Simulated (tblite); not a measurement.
# Frequency calculation of C$_{8}$H$_{8}$O (charge +1)

- system: C$_{8}$H$_{8}$O, charge +1, multiplicity 2, SMILES [CH]1C=C2OCCC2=C[CH+]1
- method: GFN2-xTB harmonic vibrations, gas phase (tblite 0.8.0)

It belongs to a series of runs on one base structure; here: electron removed.

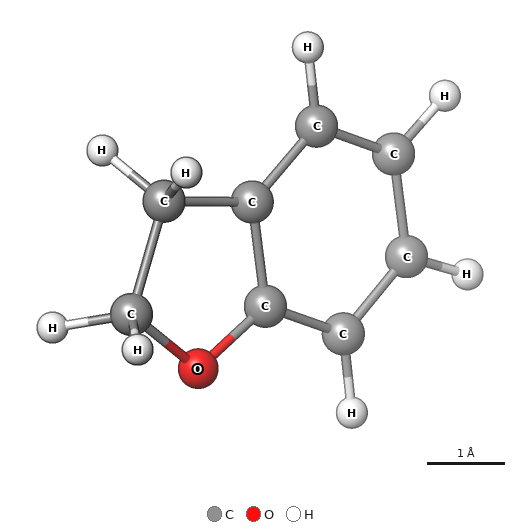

Figure 1. The input geometry (ball-and-stick view, seen at a tilt). Bond lengths as drawn: C–C 1.37 to 1.53 Å, C–H 1.08 to 1.10 Å and C–O 1.31 to 1.42 Å.

## Input
```
{"job": {"kind": "ir", "xc": "GFN2-xTB", "basis": "xTB"}, "charge": 1, "multiplicity": 2}
C      2.361644    -0.405454    -0.004467
C      1.358759    -1.340560     0.086243
C      0.036808    -0.866889     0.066820
O     -1.045489    -1.598522     0.144203
C     -2.203722    -0.785695     0.100504
C     -1.733542     0.667771    -0.028097
C     -0.256206     0.533596    -0.042360
C      0.768198     1.447586    -0.132642
C      2.076008     0.971261    -0.113950
H      3.392247    -0.725141     0.007966
H      1.555891    -2.397278     0.168233
H     -2.817492    -1.126229    -0.742677
H     -2.781439    -0.980401     1.012803
H     -2.075151     1.292652     0.802972
H     -2.105897     1.149620    -0.937671
H      0.567587     2.504264    -0.214225
H      2.894797     1.671451    -0.183563
```

The first line tells a small driver script what to run in tblite; the rest is the geometry in Å.

Hardware: 1 CPU thread, shared host.

Launch command:
```bash
OMP_NUM_THREADS=1 python <driver script> task.json out
```

## Log
```
mode    cm-1     km/mol
  1     133.9      0.41
  2     189.9      8.23
  3     245.7      0.44
  4     380.7      5.26
  5     390.3      1.88
  6     434.4      7.14
  7     513.8      0.21
  8     565.8      4.86
  9     641.3      1.76
 10     707.2      2.53
 11     762.7     57.65
 12     781.6     26.03
 13     824.9     16.31
 14     836.6     19.80
 15     860.8      0.07
 16     913.0      4.22
 17     922.6      0.91
 18     955.8      3.13
 19     975.0     22.49
 20    1034.5     13.10
 21    1049.1     26.72
 22    1075.1      0.13
 23    1102.4     28.14
 24    1104.6      0.28
 25    1154.8      5.25
 26    1175.1      1.20
 27    1200.0     10.76
 28    1240.9     10.33
 29    1260.4      9.09
 30    1309.8     15.27
 31    1338.9     11.80
 32    1369.8     89.03
 33    1393.0     78.79
 34    1422.1    142.04
 35    1442.4     57.69
 36    1486.3     14.88
 37    1569.8     76.28
 38    2907.5      4.56
 39    2934.1     11.64
 40    2938.7     48.08
 41    2966.3     42.38
 42    3099.4      2.62
 43    3107.5      4.39
 44    3112.9      4.92
 45    3119.3      9.34
```

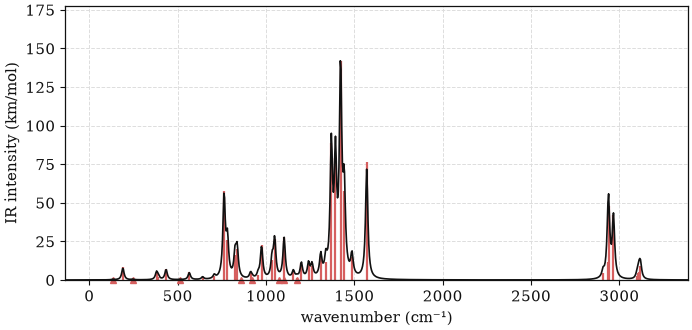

Figure 2. Harmonic infrared spectrum, unscaled: sticks (degenerate modes added up, dark ones marked on the axis) with a Lorentzian envelope of 16 cm⁻¹ full width, scaled to the tallest stick. 45 modes from 134 to 3119 cm⁻¹, none imaginary. The strongest line is at 1422 cm⁻¹ (142 km/mol).

## Results in brief

| quantity | value |
| --- | --- |
| outcome | converged |
| total energy | −674.9369 eV |
| zero-point energy | 84.2740 kcal/mol |
| wall time | 0.57 s |
| peak memory | 0.18 GiB |

Hardware: one thread of Arm Neoverse V1. The machine was shared with other jobs.
